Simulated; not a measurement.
## Run report: CH4AlCl, molecular dynamics (part 1 of 5)

- system: CH4AlCl
- method: RKS PBE/def2-mTZVP

It belongs to a series of runs on one base structure; here: dynamics from the start. Figures and captions count atoms from 1; the log counts them from 0 in places.

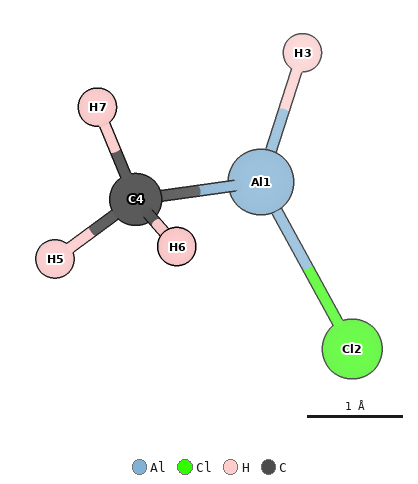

Fig. 1: The input geometry (ball-and-stick view, seen at a tilt; atoms are numbered from 1 in the order of the input). Sticks mark near contacts.

Input file
```yaml
crystal:
  periodic: [false, false, false]
  atoms:
    - { symbol: Al, position_ang: [0.008308, 0.001887, -0.019864] }
    - { symbol: Cl, position_ang: [-0.019113, -0.004719, 2.109641] }
    - { symbol: H, position_ang: [1.453355, 0.002219, -0.689257] }
    - { symbol: C, position_ang: [-1.699031, 0.001685, -0.970936] }
    - { symbol: H, position_ang: [-2.284911, -0.902946, -0.740649] }
    - { symbol: H, position_ang: [-2.32664, 0.856626, -0.672484] }
    - { symbol: H, position_ang: [-1.567669, 0.045249, -2.062152] }
basis:
  gaussian: { orbitals: def2-mTZVP }
hamiltonian:
  xc: pbe
md:
  timestep: 0.5
  n_steps: 150
  ensemble: nve
  temperature: 400.0
  initial_velocities: maxwell_boltzmann
  seed: 828791
```

Hardware: 1 thread of AMD EPYC (Zen 5), 32 GiB of memory available, shared host.

Launched with:
```bash
dft run input.yaml --threads 1 --pin off --max-ram 2048MiB --backend cpu --events-out ev --progress --plain --runs-dir out
```

What the program printed
```
Engine: dft, x86_64-unknown-linux-gnu
Functional definition: PBE
  parameter kappa = 0.804
  parameter beta = 0.06672455060314922
  exchange = pbe_x(kappa = kappa, mu = beta*pi^2/3)
  correlation = pbe_c(beta = beta)
820 factors; their error is unknown
mean field evaluation 1: about -20203.9760 eV, gradient 6.5e1 eV
mean field evaluation 2: about -20187.8577 eV, gradient 8.8e1 eV
mean field evaluation 4: about -20213.6456 eV, gradient 6.3e0 eV
mean field evaluation 8: about -20213.7054 eV, gradient 3.1e-1 eV
mean field evaluation 16: about -20213.7056 eV, gradient 3.2e-5 eV
mean field -20213.70563457 eV, -742.8399807288 hartree, gradient 3.2e-5 eV, S^2 0.000000; 0 other end points of the search recorded, 0 dependent functions left out
the calculation of the forces begins
reference -20213.70567685 eV, -742.8399822824 hartree; 20, 20 occupied and 55, 55 virtual orbitals, 820 factors
md step     0: t =     0.00 fs  T =   400.0 K  F+E_penalty+E_count = -20213.70563457 eV  E_kin = 0.258520 eV  conserved = -20213.44711458 eV  (25 SCF iters)
these checks for a lower state are left out or cut short: starts, cluster_reference, orbital_swaps, neighbouring_geometries, increment
820 factors; their error is unknown
mean field -20213.69439020 eV, -742.8395675056 hartree, gradient 1.7e-5 eV, S^2 0.000000; 0 other end points of the search recorded, 0 dependent functions left out
the calculation of the forces begins
reference -20213.69443246 eV, -742.8395690589 hartree; 20, 20 occupied and 55, 55 virtual orbitals, 820 factors
md step     1: t =     0.50 fs  T =   383.3 K  F+E_penalty+E_count = -20213.69439020 eV  E_kin = 0.247713 eV  conserved = -20213.44667767 eV  (28 SCF iters)
[... from here on the SCF iterations and repeated set-up lines of each step are left out, up to the last step ...]
md step     2: t =     1.00 fs  T =   339.0 K  F+E_penalty+E_count = -20213.66516359 eV  E_kin = 0.219089 eV  conserved = -20213.44607454 eV  (28 SCF iters)
md step     3: t =     1.50 fs  T =   280.4 K  F+E_penalty+E_count = -20213.62673538 eV  E_kin = 0.181247 eV  conserved = -20213.44548837 eV  (29 SCF iters)
md step     4: t =     2.00 fs  T =   221.3 K  F+E_penalty+E_count = -20213.58801275 eV  E_kin = 0.142996 eV  conserved = -20213.44501697 eV  (29 SCF iters)
md step     5: t =     2.50 fs  T =   172.8 K  F+E_penalty+E_count = -20213.55634909 eV  E_kin = 0.111650 eV  conserved = -20213.44469877 eV  (30 SCF iters)
md step     6: t =     3.00 fs  T =   142.7 K  F+E_penalty+E_count = -20213.53679372 eV  E_kin = 0.092251 eV  conserved = -20213.44454305 eV  (28 SCF iters)
md step     7: t =     3.50 fs  T =   135.1 K  F+E_penalty+E_count = -20213.53184109 eV  E_kin = 0.087290 eV  conserved = -20213.44455068 eV  (29 SCF iters)
md step     8: t =     4.00 fs  T =   149.5 K  F+E_penalty+E_count = -20213.54136948 eV  E_kin = 0.096647 eV  conserved = -20213.44472270 eV  (29 SCF iters)
md step     9: t =     4.50 fs  T =   181.9 K  F+E_penalty+E_count = -20213.56263607 eV  E_kin = 0.117578 eV  conserved = -20213.44505803 eV  (29 SCF iters)
md step    10: t =     5.00 fs  T =   224.1 K  F+E_penalty+E_count = -20213.59036691 eV  E_kin = 0.144828 eV  conserved = -20213.44553936 eV  (30 SCF iters)
md step    11: t =     5.50 fs  T =   264.7 K  F+E_penalty+E_count = -20213.61715463 eV  E_kin = 0.171047 eV  conserved = -20213.44610749 eV  (29 SCF iters)
md step    12: t =     6.00 fs  T =   290.7 K  F+E_penalty+E_count = -20213.63453859 eV  E_kin = 0.187908 eV  conserved = -20213.44663076 eV  (28 SCF iters)
md step    13: t =     6.50 fs  T =   291.3 K  F+E_penalty+E_count = -20213.63517610 eV  E_kin = 0.188281 eV  conserved = -20213.44689488 eV  (28 SCF iters)
md step    14: t =     7.00 fs  T =   262.2 K  F+E_penalty+E_count = -20213.61613019 eV  E_kin = 0.169463 eV  conserved = -20213.44666701 eV  (28 SCF iters)
md step    15: t =     7.50 fs  T =   210.9 K  F+E_penalty+E_count = -20213.58217392 eV  E_kin = 0.136304 eV  conserved = -20213.44587019 eV  (28 SCF iters)
md step    16: t =     8.00 fs  T =   157.4 K  F+E_penalty+E_count = -20213.54648528 eV  E_kin = 0.101697 eV  conserved = -20213.44478846 eV  (29 SCF iters)
md step    17: t =     8.50 fs  T =   126.8 K  F+E_penalty+E_count = -20213.52597686 eV  E_kin = 0.081937 eV  conserved = -20213.44404031 eV  (44 SCF iters)
md step    18: t =     9.00 fs  T =   136.0 K  F+E_penalty+E_count = -20213.53204908 eV  E_kin = 0.087900 eV  conserved = -20213.44414936 eV  (29 SCF iters)
md step    19: t =     9.50 fs  T =   182.5 K  F+E_penalty+E_count = -20213.56302964 eV  E_kin = 0.117966 eV  conserved = -20213.44506346 eV  (28 SCF iters)
md step    20: t =    10.00 fs  T =   245.6 K  F+E_penalty+E_count = -20213.60494509 eV  E_kin = 0.158746 eV  conserved = -20213.44619925 eV  (29 SCF iters)
md step    21: t =    10.50 fs  T =   298.7 K  F+E_penalty+E_count = -20213.63999988 eV  E_kin = 0.193042 eV  conserved = -20213.44695743 eV  (29 SCF iters)
md step    22: t =    11.00 fs  T =   322.6 K  F+E_penalty+E_count = -20213.65559740 eV  E_kin = 0.208490 eV  conserved = -20213.44710789 eV  (28 SCF iters)
md step    23: t =    11.50 fs  T =   311.7 K  F+E_penalty+E_count = -20213.64821744 eV  E_kin = 0.201450 eV  conserved = -20213.44676776 eV  (29 SCF iters)
md step    24: t =    12.00 fs  T =   272.2 K  F+E_penalty+E_count = -20213.62208010 eV  E_kin = 0.175896 eV  conserved = -20213.44618439 eV  (28 SCF iters)
md step    25: t =    12.50 fs  T =   216.6 K  F+E_penalty+E_count = -20213.58557534 eV  E_kin = 0.140004 eV  conserved = -20213.44557130 eV  (29 SCF iters)
md step    26: t =    13.00 fs  T =   159.2 K  F+E_penalty+E_count = -20213.54795570 eV  E_kin = 0.102900 eV  conserved = -20213.44505611 eV  (29 SCF iters)
md step    27: t =    13.50 fs  T =   112.2 K  F+E_penalty+E_count = -20213.51722001 eV  E_kin = 0.072525 eV  conserved = -20213.44469523 eV  (29 SCF iters)
md step    28: t =    14.00 fs  T =    84.4 K  F+E_penalty+E_count = -20213.49907865 eV  E_kin = 0.054573 eV  conserved = -20213.44450520 eV  (29 SCF iters)
md step    29: t =    14.50 fs  T =    80.6 K  F+E_penalty+E_count = -20213.49657499 eV  E_kin = 0.052088 eV  conserved = -20213.44448728 eV  (29 SCF iters)
md step    30: t =    15.00 fs  T =   101.1 K  F+E_penalty+E_count = -20213.50999874 eV  E_kin = 0.065358 eV  conserved = -20213.44464057 eV  (29 SCF iters)
md step    31: t =    15.50 fs  T =   142.2 K  F+E_penalty+E_count = -20213.53689172 eV  E_kin = 0.091928 eV  conserved = -20213.44496414 eV  (29 SCF iters)
md step    32: t =    16.00 fs  T =   196.0 K  F+E_penalty+E_count = -20213.57211793 eV  E_kin = 0.126671 eV  conserved = -20213.44544699 eV  (28 SCF iters)
md step    33: t =    16.50 fs  T =   250.8 K  F+E_penalty+E_count = -20213.60814961 eV  E_kin = 0.162104 eV  conserved = -20213.44604568 eV  (28 SCF iters)
md step    34: t =    17.00 fs  T =   292.8 K  F+E_penalty+E_count = -20213.63590641 eV  E_kin = 0.189255 eV  conserved = -20213.44665152 eV  (28 SCF iters)
md step    35: t =    17.50 fs  T =   308.7 K  F+E_penalty+E_count = -20213.64660886 eV  E_kin = 0.199544 eV  conserved = -20213.44706513 eV  (29 SCF iters)
md step    36: t =    18.00 fs  T =   290.7 K  F+E_penalty+E_count = -20213.63492117 eV  E_kin = 0.187894 eV  conserved = -20213.44702745 eV  (28 SCF iters)
md step    37: t =    18.50 fs  T =   242.0 K  F+E_penalty+E_count = -20213.60275987 eV  E_kin = 0.156396 eV  conserved = -20213.44636424 eV  (28 SCF iters)
md step    38: t =    19.00 fs  T =   179.9 K  F+E_penalty+E_count = -20213.56150530 eV  E_kin = 0.116284 eV  conserved = -20213.44522135 eV  (28 SCF iters)
md step    39: t =    19.50 fs  T =   131.7 K  F+E_penalty+E_count = -20213.52929619 eV  E_kin = 0.085129 eV  conserved = -20213.44416694 eV  (28 SCF iters)
md step    40: t =    20.00 fs  T =   121.4 K  F+E_penalty+E_count = -20213.52234238 eV  E_kin = 0.078469 eV  conserved = -20213.44387376 eV  (29 SCF iters)
md step    41: t =    20.50 fs  T =   155.6 K  F+E_penalty+E_count = -20213.54509918 eV  E_kin = 0.100560 eV  conserved = -20213.44453917 eV  (29 SCF iters)
md step    42: t =    21.00 fs  T =   219.3 K  F+E_penalty+E_count = -20213.58742610 eV  E_kin = 0.141731 eV  conserved = -20213.44569530 eV  (28 SCF iters)
md step    43: t =    21.50 fs  T =   285.7 K  F+E_penalty+E_count = -20213.63132825 eV  E_kin = 0.184674 eV  conserved = -20213.44665462 eV  (28 SCF iters)
md step    44: t =    22.00 fs  T =   331.3 K  F+E_penalty+E_count = -20213.66114860 eV  E_kin = 0.214114 eV  conserved = -20213.44703483 eV  (28 SCF iters)
md step    45: t =    22.50 fs  T =   344.8 K  F+E_penalty+E_count = -20213.66968000 eV  E_kin = 0.222815 eV  conserved = -20213.44686524 eV  (28 SCF iters)
md step    46: t =    23.00 fs  T =   327.8 K  F+E_penalty+E_count = -20213.65824596 eV  E_kin = 0.211864 eV  conserved = -20213.44638238 eV  (28 SCF iters)
md step    47: t =    23.50 fs  T =   290.3 K  F+E_penalty+E_count = -20213.63341685 eV  E_kin = 0.187596 eV  conserved = -20213.44582124 eV  (28 SCF iters)
md step    48: t =    24.00 fs  T =   244.6 K  F+E_penalty+E_count = -20213.60344488 eV  E_kin = 0.158116 eV  conserved = -20213.44532902 eV  (44 SCF iters)
md step    49: t =    24.50 fs  T =   202.5 K  F+E_penalty+E_count = -20213.57586629 eV  E_kin = 0.130897 eV  conserved = -20213.44496908 eV  (28 SCF iters)
md step    50: t =    25.00 fs  T =   172.7 K  F+E_penalty+E_count = -20213.55634216 eV  E_kin = 0.111585 eV  conserved = -20213.44475706 eV  (28 SCF iters)
md step    51: t =    25.50 fs  T =   160.3 K  F+E_penalty+E_count = -20213.54827052 eV  E_kin = 0.103579 eV  conserved = -20213.44469198 eV  (29 SCF iters)
md step    52: t =    26.00 fs  T =   167.0 K  F+E_penalty+E_count = -20213.55271712 eV  E_kin = 0.107944 eV  conserved = -20213.44477269 eV  (29 SCF iters)
md step    53: t =    26.50 fs  T =   190.9 K  F+E_penalty+E_count = -20213.56840591 eV  E_kin = 0.123404 eV  conserved = -20213.44500187 eV  (28 SCF iters)
md step    54: t =    27.00 fs  T =   226.4 K  F+E_penalty+E_count = -20213.59171115 eV  E_kin = 0.146334 eV  conserved = -20213.44537757 eV  (29 SCF iters)
md step    55: t =    27.50 fs  T =   264.4 K  F+E_penalty+E_count = -20213.61677927 eV  E_kin = 0.170906 eV  conserved = -20213.44587340 eV  (28 SCF iters)
md step    56: t =    28.00 fs  T =   293.5 K  F+E_penalty+E_count = -20213.63607934 eV  E_kin = 0.189670 eV  conserved = -20213.44640890 eV  (27 SCF iters)
md step    57: t =    28.50 fs  T =   301.7 K  F+E_penalty+E_count = -20213.64180519 eV  E_kin = 0.194982 eV  conserved = -20213.44682283 eV  (28 SCF iters)
md step    58: t =    29.00 fs  T =   280.9 K  F+E_penalty+E_count = -20213.62845332 eV  E_kin = 0.181568 eV  conserved = -20213.44688552 eV  (28 SCF iters)
md step    59: t =    29.50 fs  T =   231.9 K  F+E_penalty+E_count = -20213.59625236 eV  E_kin = 0.149848 eV  conserved = -20213.44640398 eV  (28 SCF iters)
md step    60: t =    30.00 fs  T =   167.6 K  F+E_penalty+E_count = -20213.55375993 eV  E_kin = 0.108337 eV  conserved = -20213.44542316 eV  (28 SCF iters)
md step    61: t =    30.50 fs  T =   111.9 K  F+E_penalty+E_count = -20213.51671387 eV  E_kin = 0.072341 eV  conserved = -20213.44437251 eV  (29 SCF iters)
md step    62: t =    31.00 fs  T =    88.9 K  F+E_penalty+E_count = -20213.50133668 eV  E_kin = 0.057450 eV  conserved = -20213.44388670 eV  (29 SCF iters)
md step    63: t =    31.50 fs  T =   109.4 K  F+E_penalty+E_count = -20213.51500297 eV  E_kin = 0.070701 eV  conserved = -20213.44430172 eV  (29 SCF iters)
md step    64: t =    32.00 fs  T =   164.1 K  F+E_penalty+E_count = -20213.55141487 eV  E_kin = 0.106077 eV  conserved = -20213.44533808 eV  (28 SCF iters)
md step    65: t =    32.50 fs  T =   229.4 K  F+E_penalty+E_count = -20213.59462862 eV  E_kin = 0.148262 eV  conserved = -20213.44636673 eV  (28 SCF iters)
md step    66: t =    33.00 fs  T =   280.6 K  F+E_penalty+E_count = -20213.62827457 eV  E_kin = 0.181351 eV  conserved = -20213.44692362 eV  (28 SCF iters)
md step    67: t =    33.50 fs  T =   302.9 K  F+E_penalty+E_count = -20213.64271179 eV  E_kin = 0.195781 eV  conserved = -20213.44693052 eV  (28 SCF iters)
md step    68: t =    34.00 fs  T =   294.1 K  F+E_penalty+E_count = -20213.63666096 eV  E_kin = 0.190095 eV  conserved = -20213.44656605 eV  (28 SCF iters)
md step    69: t =    34.50 fs  T =   261.2 K  F+E_penalty+E_count = -20213.61484945 eV  E_kin = 0.168793 eV  conserved = -20213.44605630 eV  (28 SCF iters)
md step    70: t =    35.00 fs  T =   215.2 K  F+E_penalty+E_count = -20213.58466327 eV  E_kin = 0.139102 eV  conserved = -20213.44556087 eV  (30 SCF iters)
md step    71: t =    35.50 fs  T =   167.8 K  F+E_penalty+E_count = -20213.55361401 eV  E_kin = 0.108456 eV  conserved = -20213.44515793 eV  (29 SCF iters)
md step    72: t =    36.00 fs  T =   128.6 K  F+E_penalty+E_count = -20213.52797958 eV  E_kin = 0.083106 eV  conserved = -20213.44487379 eV  (29 SCF iters)
md step    73: t =    36.50 fs  T =   104.5 K  F+E_penalty+E_count = -20213.51225612 eV  E_kin = 0.067541 eV  conserved = -20213.44471519 eV  (29 SCF iters)
md step    74: t =    37.00 fs  T =    99.4 K  F+E_penalty+E_count = -20213.50895854 eV  E_kin = 0.064269 eV  conserved = -20213.44468924 eV  (29 SCF iters)
md step    75: t =    37.50 fs  T =   114.0 K  F+E_penalty+E_count = -20213.51846948 eV  E_kin = 0.073660 eV  conserved = -20213.44480934 eV  (29 SCF iters)
md step    76: t =    38.00 fs  T =   145.1 K  F+E_penalty+E_count = -20213.53884444 eV  E_kin = 0.093755 eV  conserved = -20213.44508917 eV  (29 SCF iters)
md step    77: t =    38.50 fs  T =   185.9 K  F+E_penalty+E_count = -20213.56566775 eV  E_kin = 0.120142 eV  conserved = -20213.44552538 eV  (28 SCF iters)
md step    78: t =    39.00 fs  T =   226.1 K  F+E_penalty+E_count = -20213.59222556 eV  E_kin = 0.146156 eV  conserved = -20213.44606960 eV  (28 SCF iters)
md step    79: t =    39.50 fs  T =   253.5 K  F+E_penalty+E_count = -20213.61041242 eV  E_kin = 0.163816 eV  conserved = -20213.44659613 eV  (45 SCF iters)
md step    80: t =    40.00 fs  T =   256.7 K  F+E_penalty+E_count = -20213.61280958 eV  E_kin = 0.165919 eV  conserved = -20213.44689049 eV  (28 SCF iters)
md step    81: t =    40.50 fs  T =   231.0 K  F+E_penalty+E_count = -20213.59598584 eV  E_kin = 0.149275 eV  conserved = -20213.44671129 eV  (28 SCF iters)
md step    82: t =    41.00 fs  T =   182.6 K  F+E_penalty+E_count = -20213.56395304 eV  E_kin = 0.117991 eV  conserved = -20213.44596247 eV  (28 SCF iters)
md step    83: t =    41.50 fs  T =   130.4 K  F+E_penalty+E_count = -20213.52917686 eV  E_kin = 0.084277 eV  conserved = -20213.44489946 eV  (29 SCF iters)
md step    84: t =    42.00 fs  T =    99.4 K  F+E_penalty+E_count = -20213.50833942 eV  E_kin = 0.064222 eV  conserved = -20213.44411713 eV  (29 SCF iters)
md step    85: t =    42.50 fs  T =   107.2 K  F+E_penalty+E_count = -20213.51341793 eV  E_kin = 0.069276 eV  conserved = -20213.44414160 eV  (29 SCF iters)
md step    86: t =    43.00 fs  T =   153.3 K  F+E_penalty+E_count = -20213.54405016 eV  E_kin = 0.099096 eV  conserved = -20213.44495376 eV  (28 SCF iters)
md step    87: t =    43.50 fs  T =   219.4 K  F+E_penalty+E_count = -20213.58779757 eV  E_kin = 0.141786 eV  conserved = -20213.44601195 eV  (28 SCF iters)
md step    88: t =    44.00 fs  T =   280.4 K  F+E_penalty+E_count = -20213.62799815 eV  E_kin = 0.181254 eV  conserved = -20213.44674462 eV  (28 SCF iters)
md step    89: t =    44.50 fs  T =   317.9 K  F+E_penalty+E_count = -20213.65236538 eV  E_kin = 0.205434 eV  conserved = -20213.44693147 eV  (28 SCF iters)
md step    90: t =    45.00 fs  T =   325.0 K  F+E_penalty+E_count = -20213.65672161 eV  E_kin = 0.210037 eV  conserved = -20213.44668456 eV  (28 SCF iters)
md step    91: t =    45.50 fs  T =   305.6 K  F+E_penalty+E_count = -20213.64375265 eV  E_kin = 0.197521 eV  conserved = -20213.44623212 eV  (28 SCF iters)
md step    92: t =    46.00 fs  T =   269.2 K  F+E_penalty+E_count = -20213.61974415 eV  E_kin = 0.173988 eV  conserved = -20213.44575640 eV  (28 SCF iters)
md step    93: t =    46.50 fs  T =   226.5 K  F+E_penalty+E_count = -20213.59176254 eV  E_kin = 0.146413 eV  conserved = -20213.44534955 eV  (28 SCF iters)
md step    94: t =    47.00 fs  T =   187.3 K  F+E_penalty+E_count = -20213.56608497 eV  E_kin = 0.121044 eV  conserved = -20213.44504060 eV  (29 SCF iters)
md step    95: t =    47.50 fs  T =   159.0 K  F+E_penalty+E_count = -20213.54758989 eV  E_kin = 0.102755 eV  conserved = -20213.44483517 eV  (29 SCF iters)
md step    96: t =    48.00 fs  T =   146.7 K  F+E_penalty+E_count = -20213.53955303 eV  E_kin = 0.094812 eV  conserved = -20213.44474110 eV  (29 SCF iters)
md step    97: t =    48.50 fs  T =   152.7 K  F+E_penalty+E_count = -20213.54346389 eV  E_kin = 0.098688 eV  conserved = -20213.44477634 eV  (29 SCF iters)
md step    98: t =    49.00 fs  T =   176.0 K  F+E_penalty+E_count = -20213.55873935 eV  E_kin = 0.113776 eV  conserved = -20213.44496301 eV  (28 SCF iters)
md step    99: t =    49.50 fs  T =   212.1 K  F+E_penalty+E_count = -20213.58242168 eV  E_kin = 0.137110 eV  conserved = -20213.44531210 eV  (29 SCF iters)
md step   100: t =    50.00 fs  T =   252.7 K  F+E_penalty+E_count = -20213.60909659 eV  E_kin = 0.163296 eV  conserved = -20213.44580039 eV  (28 SCF iters)
md step   101: t =    50.50 fs  T =   286.3 K  F+E_penalty+E_count = -20213.63138285 eV  E_kin = 0.185041 eV  conserved = -20213.44634219 eV  (28 SCF iters)
md step   102: t =    51.00 fs  T =   301.1 K  F+E_penalty+E_count = -20213.64139629 eV  E_kin = 0.194627 eV  conserved = -20213.44676910 eV  (28 SCF iters)
md step   103: t =    51.50 fs  T =   288.7 K  F+E_penalty+E_count = -20213.63341082 eV  E_kin = 0.186556 eV  conserved = -20213.44685444 eV  (28 SCF iters)
md step   104: t =    52.00 fs  T =   248.8 K  F+E_penalty+E_count = -20213.60722770 eV  E_kin = 0.160803 eV  conserved = -20213.44642473 eV  (28 SCF iters)
```

Run time: the PBE/def2-mTZVP dynamics run behind this (7 atoms in its input) needed 1.7 min of wall time on one thread of AMD EPYC 9R45 (Zen 5). The machine was shared, and the program was a development build.
